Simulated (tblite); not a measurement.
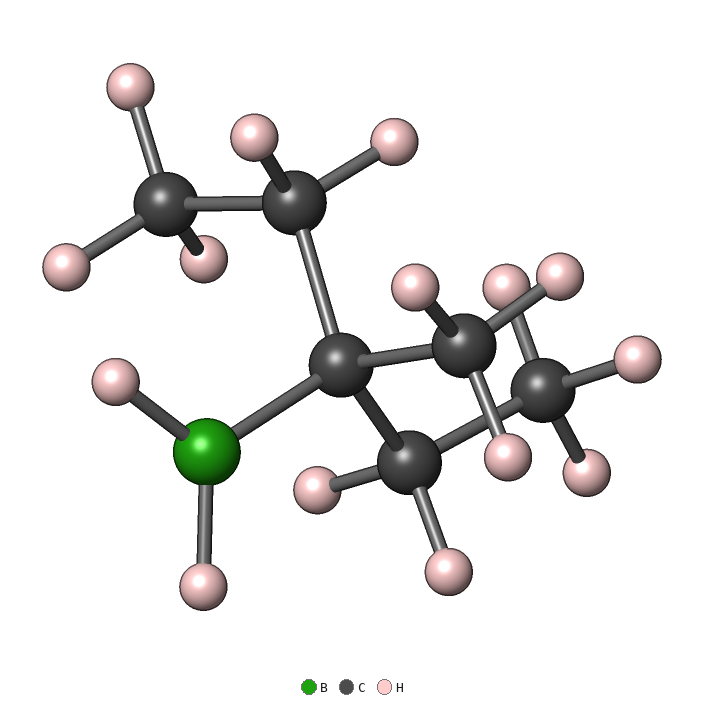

(Drawn from a calculation with tblite.)

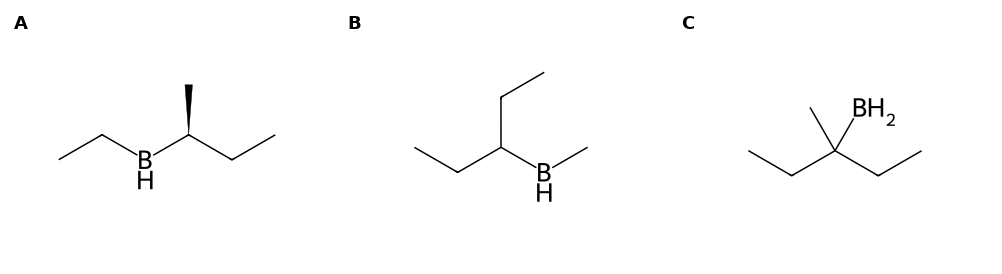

The first picture shows one of the molecules drawn in the second. Which?

Answer. C, `BC(C)(CC)CC`.

Run times: 3 timed runs behind this (inputs of 22 atoms) needed 0.72 to 0.74 s of wall time each, on one thread of Arm Neoverse V1. The hosts were shared with other jobs, which can slow a run.
